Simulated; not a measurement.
# Transmission past a defect: (4,1) C nanotube, B in place of one C

What does the defect do to the conductance?

Calculated with an electronic-structure code; DFT PBE, plane waves, PAW; relaxation of a wire's period, in the first sound run; inputs show where later runs differ.

## 1. The starting structure

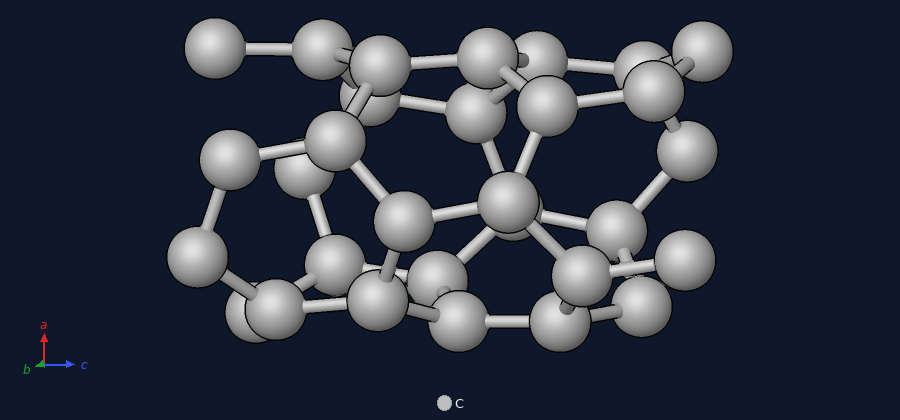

The cell as given, from the side, with the c axis across the page (carbon light grey). Some periodic images of atoms are drawn too.

The cell holds 28 atoms: 28 C. Its edges and angles: a = 10.388 Å, b = 10.378 Å, c = 6.507 Å, α = 90.0°, β = 90.0°, γ = 90.0°. Vacuum lies along a and b. The structure's axis is c.

## 2. Relaxation of atoms and period

Band widths follow the bond lengths, so the wire is relaxed first. The atoms and the third cell vector are free; the box across stays fixed as vacuum. A Fermi-Dirac smearing is set since the result may be a metal. The pressure printed is a third of the stress's trace over the whole box, vacuum included; only the stress along the axis is relaxed.

input.yaml

```yaml
crystal:
  lattice:
    - [10.388, 0.0, 0.0]
    - [0.0, 10.378, 0.0]
    - [0.0, 0.0, 6.5072574868]
  atoms:
    - { symbol: C, position: [0.41364168, 0.64967209, 0.0] }
    - { symbol: C, position: [0.672664525, 0.499981081, 0.0] }
    - { symbol: C, position: [0.334972504, 0.449033153, 0.071428571] }
    - { symbol: C, position: [0.538407965, 0.668495702, 0.071428571] }
    - { symbol: C, position: [0.344401615, 0.574977143, 0.142857143] }
    - { symbol: C, position: [0.512887162, 0.327616111, 0.142857143] }
    - { symbol: C, position: [0.392317227, 0.364842847, 0.214285714] }
    - { symbol: C, position: [0.670735811, 0.47421938, 0.214285714] }
    - { symbol: C, position: [0.563070409, 0.660881015, 0.285714286] }
    - { symbol: C, position: [0.60764803, 0.364842847, 0.285714286] }
    - { symbol: C, position: [0.35730615, 0.597349989, 0.357142857] }
    - { symbol: C, position: [0.655563641, 0.574977143, 0.357142857] }
    - { symbol: C, position: [0.373397841, 0.382414387, 0.428571429] }
    - { symbol: C, position: [0.461557291, 0.668495702, 0.428571429] }
    - { symbol: C, position: [0.327300732, 0.499981081, 0.5] }
    - { symbol: C, position: [0.586323576, 0.350290072, 0.5] }
    - { symbol: C, position: [0.461557291, 0.33146646, 0.571428571] }
    - { symbol: C, position: [0.664992753, 0.550929008, 0.571428571] }
    - { symbol: C, position: [0.487078094, 0.672346051, 0.642857143] }
    - { symbol: C, position: [0.655563641, 0.424985019, 0.642857143] }
    - { symbol: C, position: [0.329229446, 0.525742782, 0.714285714] }
    - { symbol: C, position: [0.60764803, 0.635119315, 0.714285714] }
    - { symbol: C, position: [0.392317227, 0.635119315, 0.785714286] }
    - { symbol: C, position: [0.436894847, 0.339081146, 0.785714286] }
    - { symbol: C, position: [0.344401615, 0.424985019, 0.857142857] }
    - { symbol: C, position: [0.642659107, 0.402612173, 0.857142857] }
    - { symbol: C, position: [0.538407965, 0.33146646, 0.928571429] }
    - { symbol: C, position: [0.626567416, 0.617547775, 0.928571429] }
kpoints:
  mp_grid: { grid: [1, 1, 13] }
scf:
  occupations: { method: fermi_dirac, width: 0.05 }
hamiltonian:
  xc: pbe
relax:
  cell: { fix: [a, b, alpha, beta, gamma] }
  max_steps: 60
```

Run with:

```bash
dft run input.yaml --threads 4 --pin off --max-ram 16384MiB --backend cpu --events-out ev --progress --plain --runs-dir out
```

Numbers of over 12 decimals in the logs are rounded to 6 here.

Log:

```text
Engine: dft, aarch64-unknown-linux-gnu
Pseudopotentials: kind: paw
Pseudopotential: C, paw, valence charge 4, recommended cutoff 420 eV (normal), C.paw
Functional definition: PBE
  parameter kappa = 0.804
  parameter beta = 0.066725
  exchange = pbe_x(kappa = kappa, mu = beta*pi^2/3)
  correlation = pbe_c(beta = beta)
Crystal: 28 atoms, lattice volume = 701.526 Å³
Basis set: ecut = 420 eV, 13761 PW (Γ), exchange–correlation on 144×144×90 points (8 copies of the dense FFT grid, shifted against one another)
Bands: 84, of which v1, the nominal top of the filled ones, is band 56 counted from 1 (55 counted from 0)
Symmetry: 2 space group operations
Space group: P21 (ITA 4), of the structure as read, at distance tolerance 8.9e-5 Å
k-points: 7 of 13 (time reversal used)
Non-local potential: C, projectors of the file, l = 0: 2, l = 1: 2, l = 2: 1
PAW form: soft (Blöchl's): semilocal exchange-correlation on the pseudo side does not see the compensation charge
PAW one-centre angular grid: C, 110 points (default); XC on 64 Gauss nodes
Initial density: superposition of atomic densities (neutral atoms: chi_scale 0, normalization atom), corrected by the library's trained network
Initial wavefunctions: pseudopotential atomic-orbital guess
Functional: x = pbe(κ = 0.804, μ = 0.219515), c = pbe(β = 0.066725)
SCF iter   1: F=—  HF=-7007.828161 eV  |F-HF|=—  |Δ(HF+E_count)|=         —  Δρ=6.77e-3  dr2=1.71e-1  ethr=1.77e-3  ⟨swp⟩=12.4  Hψ=3886  notcnv=0  defer=82
preconditioner: auto → LDOS  [metal: Δε(μ)=0.085 eV  Ē_g=14.029 eV  σ=0.050 eV  W_gap=0.40  n_scr=88 (ndim 8)  ℏωp=14.8 eV  f_vac=0.627  D(μ)=3.50/eV (n_scr^D=8)  β→1.0]
SCF iter   2: F=—  HF=-7007.848689 eV  |F-HF|=—  |Δ(HF+E_count)|=   2.05e-2  Δρ=1.70e-3  dr2=2.65e-2  ethr=1.52e-4  ⟨swp⟩=2.7  Hψ=1152  notcnv=0  defer=133
SCF iter   3: F=—  HF=-7007.843088 eV  |F-HF|=—  |Δ(HF+E_count)|=   5.60e-3  Δρ=5.69e-4  dr2=6.06e-3  ethr=2.36e-5  ⟨swp⟩=2.4  Hψ=979  notcnv=0  defer=133
SCF iter   4: F=—  HF=-7007.841482 eV  |F-HF|=—  |Δ(HF+E_count)|=   1.61e-3  Δρ=1.04e-4  dr2=7.57e-5  ethr=5.41e-6  ⟨swp⟩=2.0  Hψ=754  notcnv=0  defer=133
SCF iter   5: F=—  HF=-7007.841668 eV  |F-HF|=—  |Δ(HF+E_count)|=   1.87e-4  Δρ=2.55e-5  dr2=6.74e-6  ethr=6.76e-8  ⟨swp⟩=2.0  Hψ=889  notcnv=0  defer=133
SCF iter   6: F=-7007.841671 eV  HF=-7007.841671 eV  |F-HF|=9.74e-8  |Δ(HF+E_count)|=   2.51e-6  Δρ=3.45e-6  dr2=5.62e-8  ethr=8.93e-11  ⟨swp⟩=4.0  Hψ=2515  notcnv=0
SCF 1 converged in 6 iterations: F = -7007.841671 eV  dr2 = 5.62e-8
  greatest PAW one-centre occupation: 0.681 electrons in one spin orbital (limit 2), on the C atom at site 14 (counted from 0), in its partial waves of l = 0
relax step   1: F+E_penalty+E_count = -7007.84167107 eV  Δ(F+E_penalty+E_count) = +0.000e0 eV  max|allowed force component| = 1.569e0 eV/Å  Δτ_max = 0.0000 Å  P = +6.932 GPa  Ω = 701.526 Å³  fix = [a, b, alpha, beta, gamma]  reactions: a +8.985, b +8.985 GPa; gamma +0.000 GPa/rad  (6 SCF iters, dr2 threshold 1.00e-7 eV, accepted)
Crystal: 28 atoms, lattice volume = 700.338 Å³
Basis set: ecut = 420 eV, 13753 PW (Γ), exchange–correlation on 144×144×90 points (8 copies of the dense FFT grid, shifted against one another)
Initial density: handed on by an earlier stage of this run
Initial wavefunctions: those handed on with the density
iter 1 solved again at ethr=1.11e-3 eV; its pass at ethr=3.10e-3 eV (dr2=1.24e0 eV) is discarded
SCF iter   1: F=—  HF=-7009.844860 eV  |F-HF|=—  |Δ(HF+E_count)|=         —  Δρ=1.36e-2  dr2=1.18e0  ethr=1.11e-3  ⟨swp⟩=3.9  Hψ=2621  notcnv=0
preconditioner: auto → LDOS  [metal: Δε(μ)=0.175 eV  Ē_g=13.543 eV  σ=0.050 eV  W_gap=0.47  n_scr=88 (ndim 8)  ℏωp=14.8 eV  f_vac=0.612  D(μ)=4.25/eV (n_scr^D=10)  β→1.0]
SCF iter   2: F=—  HF=-7009.820127 eV  |F-HF|=—  |Δ(HF+E_count)|=   2.47e-2  Δρ=8.10e-3  dr2=1.06e0  ethr=1.06e-3  ⟨swp⟩=5.3  Hψ=1661  notcnv=0  defer=10
SCF iter   3: F=—  HF=-7009.501417 eV  |F-HF|=—  |Δ(HF+E_count)|=   3.19e-1  Δρ=8.60e-4  dr2=2.18e-3  ethr=9.44e-4  ⟨swp⟩=2.7  Hψ=1013  notcnv=0  defer=104
SCF iter   4: F=—  HF=-7009.501549 eV  |F-HF|=—  |Δ(HF+E_count)|=   1.32e-4  Δρ=1.11e-4  dr2=4.98e-5  ethr=1.94e-6  ⟨swp⟩=2.9  Hψ=992  notcnv=0  defer=123
SCF iter   5: F=-7009.501590 eV  HF=-7009.501588 eV  |F-HF|=1.86e-6  |Δ(HF+E_count)|=   3.94e-5  Δρ=1.86e-5  dr2=1.42e-6  ethr=2.50e-9  ⟨swp⟩=5.1  Hψ=2171  notcnv=0
SCF 2 converged in 5 iterations: F = -7009.501590 eV  dr2 = 1.42e-6
  greatest PAW one-centre occupation: 0.671 electrons in one spin orbital (limit 2), on the C atom at site 14 (counted from 0), in its partial waves of l = 0
relax step   2: F+E_penalty+E_count = -7009.50159026 eV  Δ(F+E_penalty+E_count) = -1.660e0 eV  max|allowed force component| = 8.832e-1 eV/Å  Δτ_max = 0.0570 Å  P = +2.427 GPa  Ω = 700.338 Å³  energy of the carried Pulay correction = +1.398e-3 eV  fix = [a, b, alpha, beta, gamma]  reactions: a +3.225, b +3.226 GPa; gamma +0.000 GPa/rad  (5 SCF iters, dr2 threshold 2.80e-6 eV, accepted)
Crystal: 28 atoms, lattice volume = 700.767 Å³
iter 1 solved again at ethr=2.90e-4 eV; its pass at ethr=3.10e-3 eV (dr2=3.25e-1 eV) is discarded
SCF iter   1: F=—  HF=-7009.916381 eV  |F-HF|=—  |Δ(HF+E_count)|=         —  Δρ=6.98e-3  dr2=3.16e-1  ethr=2.90e-4  ⟨swp⟩=5.1  Hψ=2609  notcnv=0  defer=2
preconditioner: auto → LDOS  [insulator: Δε(μ)=0.134 eV  Ē_g=13.473 eV  σ=0.050 eV  W_gap=0.58  n_scr=88 (ndim 8)  ℏωp=14.8 eV  f_vac=0.608  D(μ)=3.11/eV (n_scr^D=8)  ε∞_Penn≈2.2  β→1.0]
SCF iter   2: F=—  HF=-7009.923502 eV  |F-HF|=—  |Δ(HF+E_count)|=   7.12e-3  Δρ=4.34e-3  dr2=3.36e-1  ethr=2.82e-4  ⟨swp⟩=5.4  Hψ=1667  notcnv=0  defer=20
SCF iter   3: F=—  HF=-7009.820964 eV  |F-HF|=—  |Δ(HF+E_count)|=   1.03e-1  Δρ=4.90e-4  dr2=9.68e-4  ethr=2.82e-4  ⟨swp⟩=3.4  Hψ=1142  notcnv=0  defer=40
SCF iter   4: F=—  HF=-7009.820922 eV  |F-HF|=—  |Δ(HF+E_count)|=   4.20e-5  Δρ=7.37e-5  dr2=2.15e-5  ethr=8.64e-7  ⟨swp⟩=2.3  Hψ=1078  notcnv=0  defer=48
SCF iter   5: F=-7009.820932 eV  HF=-7009.820932 eV  |F-HF|=7.39e-7  |Δ(HF+E_count)|=   9.50e-6  Δρ=1.24e-5  dr2=5.66e-7  ethr=2.50e-9  ⟨swp⟩=5.0  Hψ=2106  notcnv=0
SCF 3 converged in 5 iterations: F = -7009.820932 eV  dr2 = 5.66e-7
  greatest PAW one-centre occupation: 0.667 electrons in one spin orbital (limit 2), on the C atom at site 14 (counted from 0), in its partial waves of l = 0
relax step   3: F+E_penalty+E_count = -7009.82093231 eV  Δ(F+E_penalty+E_count) = -3.193e-1 eV  max|allowed force component| = 3.197e-1 eV/Å  Δτ_max = 0.0284 Å  P = +0.260 GPa  Ω = 700.767 Å³  energy of the carried Pulay correction = +8.925e-4 eV  fix = [a, b, alpha, beta, gamma]  reactions: a +0.453, b +0.453 GPa; gamma -0.000 GPa/rad  (5 SCF iters, dr2 threshold 2.80e-6 eV, accepted)
[...]
relax step   4: F+E_penalty+E_count = -7009.84309535 eV  Δ(F+E_penalty+E_count) = -2.216e-2 eV  max|allowed force component| = 6.009e-2 eV/Å  Δτ_max = 0.0056 Å  P = +0.041 GPa  Ω = 700.994 Å³  energy of the carried Pulay correction = +6.251e-4 eV  fix = [a, b, alpha, beta, gamma]  reactions: a +0.039, b +0.040 GPa; gamma +0.000 GPa/rad  (5 SCF iters, dr2 threshold 2.80e-6 eV, accepted)
[...]
relax step   5: F+E_penalty+E_count = -7009.84401183 eV  Δ(F+E_penalty+E_count) = -9.165e-4 eV  max|allowed force component| = 2.262e-3 eV/Å  Δτ_max = 0.0013 Å  P = -0.012 GPa  Ω = 700.833 Å³  energy of the carried Pulay correction = +8.147e-4 eV  fix = [a, b, alpha, beta, gamma]  reactions: a -0.026, b -0.026 GPa; gamma +0.000 GPa/rad  (4 SCF iters, dr2 threshold 2.26e-7 eV, accepted)
Initial wavefunctions: pseudopotential atomic-orbital guess (no wavefunctions were taken with the density)
iter 1 solved again at ethr=4.86e-7 eV; its pass at ethr=3.10e-3 eV (dr2=5.44e-4 eV) is discarded
SCF iter   1: F=—  HF=-7009.842831 eV  |F-HF|=—  |Δ(HF+E_count)|=         —  Δρ=6.00e-6  dr2=4.82e-8  ethr=4.86e-7  ⟨swp⟩=14.3  Hψ=7128  notcnv=0  defer=12
eigensolver tolerance schedule: the retry pair's looser diagonalisation over-reported the residual by 11284.56 of it (diagonalisation noise at an unbounded share of the residual, at the tolerance the schedule requests for it); recorded, not acted on — ethr = c·dr2/N_el stays at c = 1.0e-1
preconditioner: auto → LDOS  [insulator: Δε(μ)=0.177 eV  Ē_g=13.534 eV  σ=0.050 eV  W_gap=0.71  n_scr=88 (ndim 8)  ℏωp=14.8 eV  f_vac=0.608  D(μ)=2.53/eV (n_scr^D=4)  ε∞_Penn≈2.2  β→1.0]
SCF iter   2: F=—  HF=-7009.843071 eV  |F-HF|=—  |Δ(HF+E_count)|=   2.40e-4  Δρ=1.53e-6  dr2=6.65e-9  ethr=4.31e-11  ⟨swp⟩=4.4  Hψ=1784  notcnv=0  defer=8
SCF iter   3: F=—  HF=-7009.843071 eV  |F-HF|=—  |Δ(HF+E_count)|=   2.70e-9  Δρ=2.87e-7  dr2=6.38e-10  ethr=5.94e-12  ⟨swp⟩=2.0  Hψ=839  notcnv=0  defer=8
SCF iter   4: F=—  HF=-7009.843071 eV  |F-HF|=—  |Δ(HF+E_count)|=  1.25e-10  Δρ=1.23e-7  dr2=2.87e-10  ethr=1.00e-12  ⟨swp⟩=5.0  Hψ=2034  notcnv=0
SCF iter   5: F=-7009.843071 eV  HF=-7009.843071 eV  |F-HF|=2.00e-11  |Δ(HF+E_count)|=  7.28e-11  Δρ=4.45e-8  dr2=1.96e-11  ethr=1.00e-12  ⟨swp⟩=4.0  Hψ=1672  notcnv=0
SCF 6 converged in 5 iterations: F = -7009.843071 eV  dr2 = 1.96e-11
relax step   6: F+E_penalty+E_count = -7009.84307118 eV  Δ(F+E_penalty+E_count) = +9.406e-4 eV  max|allowed force component| = 2.307e-3 eV/Å  Δτ_max = 0.0000 Å  P = -0.008 GPa  Ω = 700.833 Å³  fix = [a, b, alpha, beta, gamma]  reactions: a -0.015, b -0.016 GPa; gamma +0.001 GPa/rad  stress off target by 7.73e-3 GPa on what of the cell is left free  SCF on the basis re-selected at this cell (its energy is not comparable with the rows above)  (5 SCF iters)
basis re-selected at this cell: Δ(F+E_penalty+E_count) = +9.406e-4 eV, ΔP = +0.004 GPa vs the last step (what re-selecting the basis moved, of the pressure what is left beyond the Pulay correction that the steps carried, after the strain that the cell walked since its last selection, with what the two solves' SCF thresholds leave and, on support functions, any second-order correction that the steps lacked; it is no m [...]
SCF converged after 5 iterations
Free energy (F): -7009.843071 eV
Harris-Foulkes:  -7009.843071 eV  (|F-HF|=2.00e-11)
Internal energy: -7009.818897 eV  (E = F + TS)
E sigma→0 (E₀):  -7009.830984 eV
Entropy (-TS):   -0.024175 eV (-0.863 meV/atom)
Fermi energy:    -0.787555 eV
--- Per-component energies (eV) ---
  E_band       = -1067.250314
  E_kinetic    = 2529.716199
  E_local      = -22890.271179  (includes V_loc(G=0)·N_el)
  E_nonlocal   = 761.439335
  E_hartree    = 10186.674221
  E_xc         = -1336.528699
  E_vxc        = -1654.359112  (∫ρ·V_xc dr)
  E_paw        = -2778.934278  (= ΣΔE_a)
  E_vpaw       = -187.123786  (= ΣTr[D̂ρ^β])
  E_aug_tail   = 0.000203  (compensation charges beyond the density's cutoff)
  E_ewald      = 6518.085302
  E_smearing   = -0.024175  (= −TS)
  E_closure    = -0.000000  (closes the sum)
  Σ components = -7009.843071   (vs F -7009.843071, Δ=0.00e0)
--- Forces (eV/Å), atoms counted from 1 ---
  atom   1  C     -0.00028348    -0.00075481    -0.00228894
  atom   2  C     -0.00053529    -0.00013373     0.00199046
  atom   3  C      0.00054957     0.00010136    -0.00214575
  atom   4  C      0.00023478    -0.00042160     0.00217504
  atom   5  C      0.00049128     0.00004874     0.00211323
  atom   6  C      0.00003730     0.00049551    -0.00196817
  atom   7  C      0.00014946     0.00040495     0.00221292
  atom   8  C     -0.00052655     0.00002843    -0.00190172
  atom   9  C     -0.00002768    -0.00047475    -0.00197868
  atom  10  C     -0.00026378     0.00044662     0.00223204
  atom  11  C      0.00029538    -0.00037606    -0.00230697
  atom  12  C     -0.00055033    -0.00031579     0.00202958
  atom  13  C      0.00042706     0.00021598    -0.00219570
  atom  14  C      0.00016039    -0.00049703     0.00203289
  atom  15  C      0.00053529     0.00013373     0.00199046
  atom  16  C      0.00028348     0.00075481    -0.00228894
  atom  17  C     -0.00023478     0.00042160     0.00217504
  atom  18  C     -0.00054957    -0.00010136    -0.00214575
  atom  19  C     -0.00003730    -0.00049551    -0.00196817
  atom  20  C     -0.00049128    -0.00004874     0.00211323
  atom  21  C      0.00052655    -0.00002843    -0.00190172
  atom  22  C     -0.00014946    -0.00040495     0.00221292
  atom  23  C      0.00026378    -0.00044662     0.00223204
  atom  24  C      0.00002768     0.00047475    -0.00197868
  atom  25  C      0.00055033     0.00031579     0.00202958
  atom  26  C     -0.00029538     0.00037606    -0.00230697
  atom  27  C     -0.00016039     0.00049703     0.00203289
  atom  28  C     -0.00042706    -0.00021598    -0.00219570
  max |Σ_I F_I| component: 4.65e-7 eV/Å
--- Stress (GPa, compression-positive) ---
       -0.015331      -0.000627       0.000000
       -0.000627      -0.015528       0.000000
        0.000000       0.000000       0.007726
  P = ⅓ Tr σ = -0.0077 GPa (-0.077 kbar)
--- Relaxed structure (5 steps of the walk, 5 accepted, 1 SCFs on fresh bases) ---
  F+E_penalty+E_count = -7009.84307118 eV   max|allowed force component| = 2.307e-3 eV/Å   (the final SCF, on the basis selected at the relaxed cell)
  cell:  # Å, volume = 700.8331 Å³
    - [10.388, 0, 0.0]
    - [0, 10.378, 0.0]
    - [0.0, 0.0, 6.500832]
  atoms:
    - { symbol: C, position: [0.409340, 0.657144, -0.00123896] }
    - { symbol: C, position: [0.681277, 0.499981, 0.00123243] }
    - { symbol: C, position: [0.326739, 0.446494, 0.070193] }
    - { symbol: C, position: [0.540329, 0.676905, 0.072663] }
    - { symbol: C, position: [0.336642, 0.578721, 0.144095] }
    - { symbol: C, position: [0.513525, 0.319015, 0.141624] }
    - { symbol: C, position: [0.386946, 0.358100, 0.215528] }
    - { symbol: C, position: [0.679249, 0.472923, 0.213053] }
    - { symbol: C, position: [0.566235, 0.668905, 0.284477] }
    - { symbol: C, position: [0.613025, 0.358103, 0.286957] }
    - { symbol: C, position: [0.350197, 0.602222, 0.355901] }
    - { symbol: C, position: [0.663323, 0.578729, 0.358382] }
    - { symbol: C, position: [0.367076, 0.376555, 0.427329] }
    - { symbol: C, position: [0.459634, 0.676902, 0.429805] }
    - { symbol: C, position: [0.318689, 0.499981, 0.501232] }
    - { symbol: C, position: [0.590626, 0.342818, 0.498761] }
    - { symbol: C, position: [0.459636, 0.323057, 0.572663] }
    - { symbol: C, position: [0.673226, 0.553468, 0.570193] }
    - { symbol: C, position: [0.486441, 0.680947, 0.641624] }
    - { symbol: C, position: [0.663323, 0.421241, 0.644095] }
    - { symbol: C, position: [0.320716, 0.527040, 0.713053] }
    - { symbol: C, position: [0.613019, 0.641862, 0.715528] }
    - { symbol: C, position: [0.386941, 0.641860, 0.786957] }
    - { symbol: C, position: [0.433730, 0.331057, 0.784477] }
    - { symbol: C, position: [0.336642, 0.421233, 0.858382] }
    - { symbol: C, position: [0.649768, 0.397740, 0.855901] }
    - { symbol: C, position: [0.540331, 0.323060, 0.929805] }
    - { symbol: C, position: [0.632889, 0.623407, 0.927329] }
```

Run time: 70 s. Hardware: 4 threads of Arm Neoverse V1, shared host; peak memory 1.4 GiB; 4.6 min of CPU time.

The steps of the relaxation:

```tsv
step	energy less that of the first step (eV)	largest force component (eV/Å)	pressure (GPa)	volume (Å³)
1	0.0000	1.5694	6.93	701.53
2	-1.6599	0.8832	2.43	700.34
3	-1.9793	0.3197	0.26	700.77
4	-2.0014	0.0601	0.04	700.99
5	-2.0023	0.0023	-0.01	700.83
6*	-2.0014	0.0023	-0.01	700.83
```

Relaxation steps marked * repeat the geometry before them on a plane-wave basis chosen anew for their cell, so energy and pressure can jump there.

The run keeps the 2 symmetry operations that it works with, so distortions that break them were not tested.

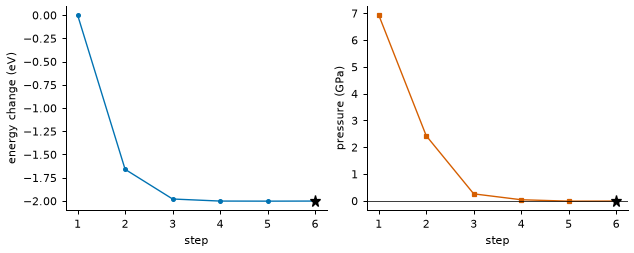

Energy and pressure along the relaxation. Stars mark steps on a basis chosen anew.

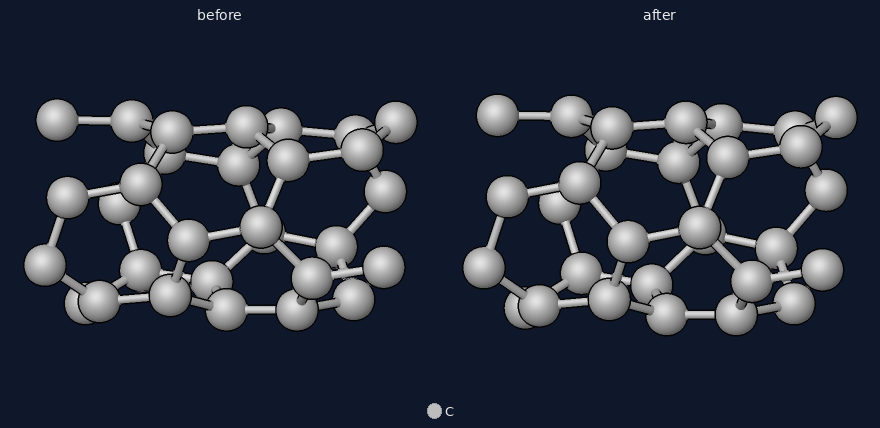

The structure before and after the relaxation, drawn at the same scale.

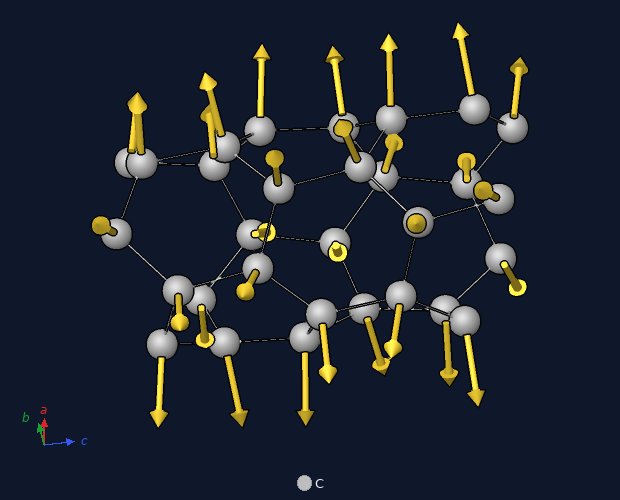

Displacements in the relaxation, exaggerated, measured against the changing cell; the longest in the cell stands for 0.09 Å. Some periodic images of atoms are drawn too.

```tsv
cell as run	before	after	change
c (Å)	6.507	6.501	-0.1 %
```

The atoms that moved most (Å, along periodic axes as changes of fractional coordinates times the final cell, across vacuum about the mean position):

```tsv
atom	dx	dy	dz	length
C9	0.033	0.083	-0.008	0.090
C24	-0.033	-0.083	-0.008	0.090
C17	-0.020	-0.087	0.008	0.090
C4	0.020	0.087	0.008	0.090
C12	0.081	0.039	0.008	0.090
C25	-0.081	-0.039	0.008	0.090
C23	-0.056	0.070	0.008	0.090
C10	0.056	-0.070	0.008	0.090
```

Numbers from this step:

```yaml
energy_at_zero_smearing: -7009.8310 eV
cell_length_along_the_wire: 6.501 Å
```

The cell's length comes to 6.501 Å with spin left out.

(Part 1 of 4 ends here.)

[Logs are printed without paths, hosts, clocks, repeated set-up lines and the standing remarks that a program may print on its own settings, such as how far it seeks lower states.]

[Hosts, paths, dates, database ids (printed as entryN), source tags and the programs' standing remarks are cut or masked in the printed files.]
